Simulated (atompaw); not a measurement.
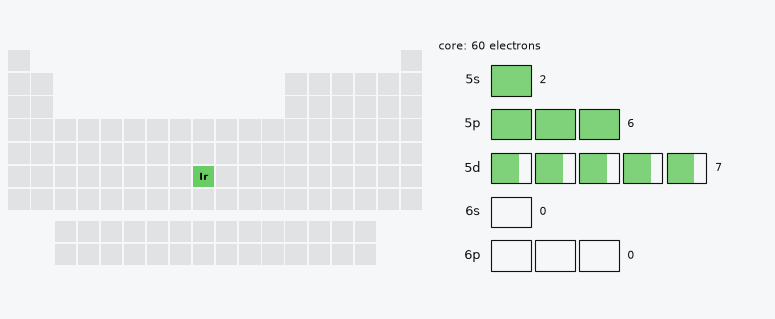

Left, the place of iridium in the periodic table; right, the valence shells of the reference configuration: a box for each of the 2l + 1 orbitals, shaded by the share of the shell that is filled, with the electron count at the right.

**Pseudopotential generation, with input and output: Ir**

- system: iridium (Ir, Z = 77), core [Kr] 4d10 4f14, reference valence 5s2 5p6 5d7 6s0 6p0 (an ion of charge +2), valence charge 17.
- method: PAW (atompaw) potential, PBEsol, scalar-relativistic, made with atompaw 4.2.0.5

## The input
```
Ir 77
GGA-PBESOL scalarrelativistic loggrid 2001 logderivrange -11 5 401
6 6 5 4 0 0
6 0 0
6 1 0
5 2 7
0 0 0
c
c
c
c
v
v
c
c
c
v
v
c
c
v
c
2
2.60 2.05 1.90 1.65
n
n
y
-1.68
n
custom polynom2 7 10 vanderbiltortho sinc
3 0.5 troulliermartins
1.10
2.60
2.10
1.80
2.60
2.60
```

The lines that ask for output files, and the closing END, are left off the end of the input.

Run as:
```bash
atompaw < Ir.input > Ir.log
```

## The program's output
```
 Completed calculations for Ir (AE)

 Exchange-correlation type: GGA, Perdew-Burke-Ernzerhof modified (PBEsol)

 Radial integration grid is logarithmic
 r0 =   8.9017562E-05 h =   6.8543523E-03   n =      2001 rmax =   8.0000000E+01

 Scalar relativistic calculation

 AEatom converged in  36 iterations
   nz     =  77.00
   delta  =       8.877719512073E-16

 All Electron Orbital energies:
  n  l      occupancy      energy
  1  0      2.0000000E+00 -5.5953940E+03
  2  0      2.0000000E+00 -9.7990780E+02
  3  0      2.0000000E+00 -2.3017347E+02
  4  0      2.0000000E+00 -5.0100881E+01
  5  0      2.0000000E+00 -8.5057734E+00
  6  0      0.0000000E+00 -1.5784111E+00
  2  1      6.0000000E+00 -8.5146826E+02
  3  1      6.0000000E+00 -1.9262597E+02
  4  1      6.0000000E+00 -3.7787175E+01
  5  1      6.0000000E+00 -5.3250003E+00
  6  1      0.0000000E+00 -1.0251661E+00
  3  2      1.0000000E+01 -1.5130659E+02
  4  2      1.0000000E+01 -2.2673975E+01
  5  2      7.0000000E+00 -1.7964189E+00
  4  3      1.4000000E+01 -5.8730806E+00

 Total energy
   Total                    :   -35642.99055642109306

 ---
 Completed calculations for Ir (SC)

 Exchange-correlation type: GGA, Perdew-Burke-Ernzerhof modified (PBEsol)

 Radial integration grid is logarithmic
 r0 =   8.9017562E-05 h =   6.8543523E-03   n =      2001 rmax =   8.0000000E+01

 Scalar relativistic calculation

 SCatom converged in   1 iterations
   nz     =  77.00
   delta  =       1.684566944986E-17

 Valence Electron Orbital energies:
  n  l      occupancy      energy
   5  0      2.0000000E+00 -8.5057734E+00
   6  0      0.0000000E+00 -1.5784111E+00
   5  1      6.0000000E+00 -5.3250003E+00
   6  1      0.0000000E+00 -1.0251661E+00
   5  2      7.0000000E+00 -1.7964189E+00

 Total energy
   Total                    :   -35642.99055641529412
   Valence                  :     -860.98335126150471

 PAW parameters:
       lmax =            2
         rc =    2.6160666656969407
        irc =         1502
   rc_shape =    2.0580529388020441
    rc_vloc =    1.9085792131045143
    rc_core =    1.6527002714943779
   Vloc: Norm-conserving Troullier-Martins with l= 3;e=   5.0000E-01
   Projector type: improved polynomial pseudization + Vanderbilt ortho.
   Sinc^2 compensation charge shape zeroed at   2.0581E+00

 Number of basis functions     6
 No.   n  nodes  l      Energy         Cp coeff         Occ
  1    5    4    0   -0.8505773E+01  0.4854876E+00  0.2000000E+01
  2    6    5    0   -0.1578411E+01  0.1053481E+01  0.0000000E+00
  3    5    3    1   -0.5325000E+01  0.1403835E+01  0.6000000E+01
  4    6    4    1   -0.1025166E+01 -0.1366418E+01  0.0000000E+00
  5    5    2    2   -0.1796419E+01 -0.5823784E+03  0.7000000E+01
  6  999    3    2   -0.1680000E+01 -0.4321356E+02  0.0000000E+00

 Eigenvalues of overlap operator (in the basis of projectors):
    1        1.95455016E-01
    2        4.01771242E-01
    3        1.36466311E+01
    4        4.55181755E+01
    5        7.13953831E+01
    6        2.32002164E+05

 Orbital leakage outside PAW augmentation regions
   orb  is_core?  %out_of_sphere
   1 0    T           0.00
   2 0    T           0.00
   3 0    T          -0.00
   4 0    T           0.00
   5 0    F           0.03
   6 0    F          42.52
   2 1    T          -0.00
   3 1    T           0.00
   4 1    T           0.00
   5 1    F           0.28
   6 1    F          70.36
   3 2    T           0.00
   4 2    T           0.00
   5 2    F           7.98
   4 3    T           0.00

 Summary of PAW energies
   Total valence energy     :   -860.98341570670152
   Smooth energy            :     -2.22011949256513
   One center               :   -858.76329621413640
   Smooth kinetic           :     25.47333662759630
   Vloc energy              :    -26.65492555562556
   Smooth exch-corr         :    -10.10312451545326
   One-center xc            :   -670.99219290510564
```

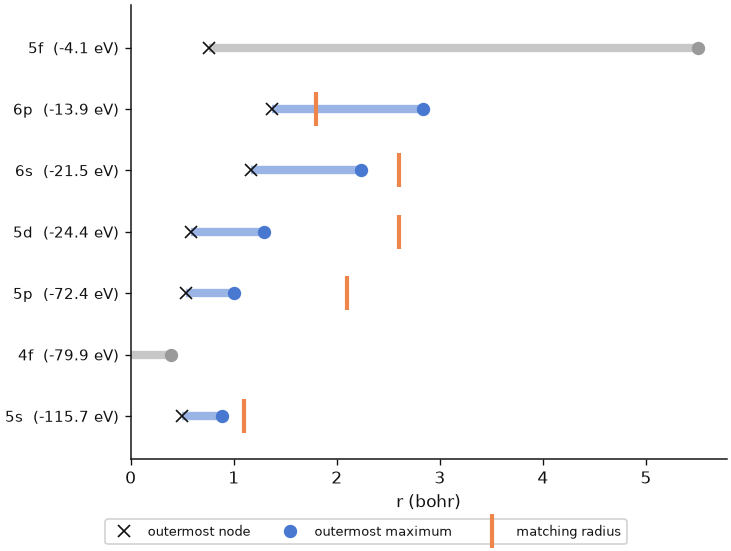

Outer shells of the all-electron reference atom: each bar runs from the outermost node (or the nucleus) to the outermost maximum of u(r); the tick is the radius chosen for the pseudo-wave. Shells without a tick have no pseudo-wave of their own. Levels, nodes and maxima are from ld1.x, scalar-relativistic.

- Radii against the shells: 5s: 1.10 bohr, outside the maximum; 5p: 2.10 bohr, outside the maximum; 5d: 2.60 bohr, outside the maximum; 6s: 2.60 bohr, outside the maximum; 6p: 1.80 bohr, between node and maximum.

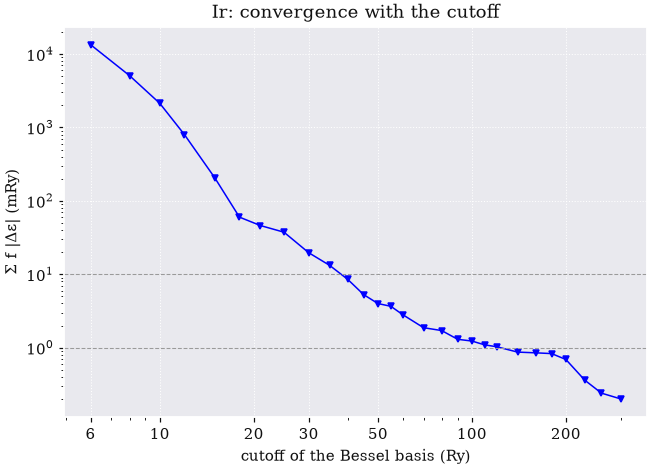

The pseudo-atom Hamiltonian at the reference potential is diagonalised in spherical Bessel functions (20 bohr box) up to the cutoff. Curve: occupation-weighted sum of the valence levels' distances from their values at 400 Ry.

- Cutoffs for 10 and 1 mRy in the occupation-weighted sum of levels: 40 Ry and 140 Ry, on the ladder of cutoffs that was run.
- Error at 180 Ry: about 0.83 mRy.

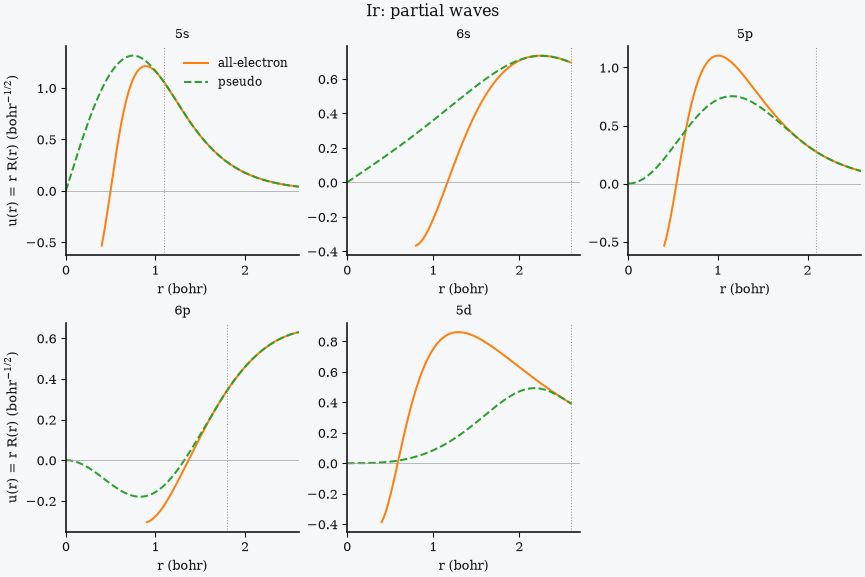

Partial waves u(r) = r R(r), all-electron (solid) and pseudo (dashed). Dotted lines mark the matching radii. The innermost oscillations of some all-electron curves aren't drawn. Pseudo-waves: 5s has no node; 6s has no node; 5p has no node; 6p has a node at about 1.3 bohr; 5d has no node. A node in 6p is allowed, since a lower shell of the same l is also in the valence. 6s has no node although a lower shell of the same l is in the valence; a PAW or ultrasoft set allows that, since orthogonality runs through the overlap operator.

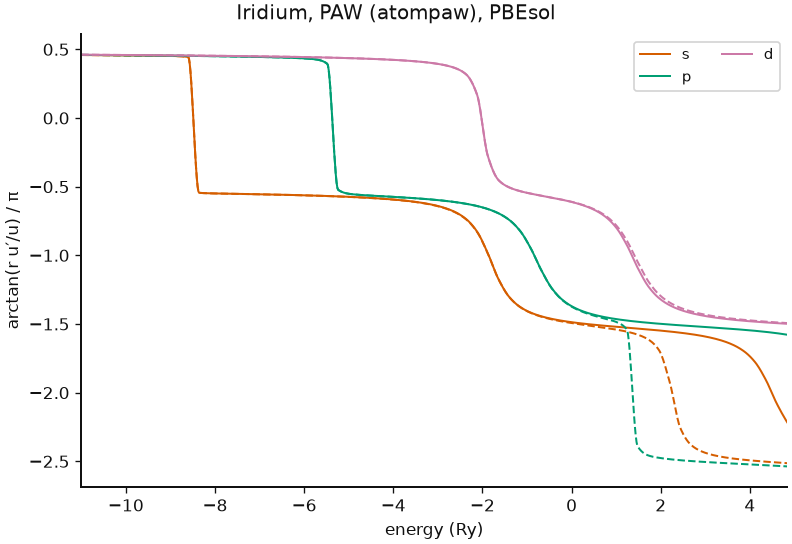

Unwrapped phase arctan(r u′/u) in units of π against energy, all-electron (solid) and pseudo (dashed); the pseudo phase is matched to the all-electron one at the reference energy. Here u = r R(r). A near-vertical step is a level narrower than the spacing of the points behind the curves.

- Ghost states: Going away from the reference energies, the phases part by more than π/2 in: s at about 2.3 Ry (above its reference energy, pseudo phase lower); p at about 1.4 Ry (above its reference energy, pseudo phase lower). Such a step is either a state that only one of the two atoms has or an ordinary level shifted in energy. The separate test gives: no ghost state below the valence levels in the s, p, d, f channels.
- Range over which the phases agree within 0.05 rad: s: up to about 0.8 Ry; p: up to about 0.9 Ry; d: up to about 1.0 Ry.

## Results in brief

- outcome: generated, with a spurious state above the valence levels
- cutoffs needed: 40 Ry and 140 Ry (the cutoffs, on a coarse ladder, from which the occupation-weighted sum of valence levels, in a spherical-Bessel basis at the reference potential, stays within 10 and 1 mRy of its value at 400 Ry); ghost states and empty shells don't enter this sum
- ghost test: no ghost state below the valence levels in the s, p, d, f channels (spherical-Bessel basis up to 400 Ry, 20 bohr box)
- lowest eigenvalue of the overlap operator S in a Bessel basis (separate test): 0.31 (s channel)
- overlap eigenvalues printed by atompaw (projector basis): 0.195, 0.402, 13.6, 45.5, 71.4, 2.32e+05
- share of each valence orbital outside the PAW sphere: 5s 0 %, 6s 43 %, 5p 0 %, 6p 70 %, 5d 8 %
- clearest signs, in the scattering phases, of states that the all-electron atom lacks: p near 1.1 Ry
- range over which the phases arctan(r u′/u) at the test radius agree within 0.05 rad (a looser test near the poles than one of phase shifts): s: up to about 0.8 Ry; p: up to about 0.9 Ry; d: up to about 1.0 Ry
- valence energy, all-electron and PAW: −860.9834 and −860.9834 Ry
- hardware: 1 CPU thread, shared host
- wall time: 16 s

## Notes

The Bessel test looks below the valence levels only. The scattering phases show a p state near 1.1 Ry, 2.1 Ry above the channel's reference energy, that the all-electron atom lacks; it spoils states at that energy. The largest overlap eigenvalue is huge, which shows projectors of very large norm; these can arise where the partial waves of a channel are much alike inside the sphere.
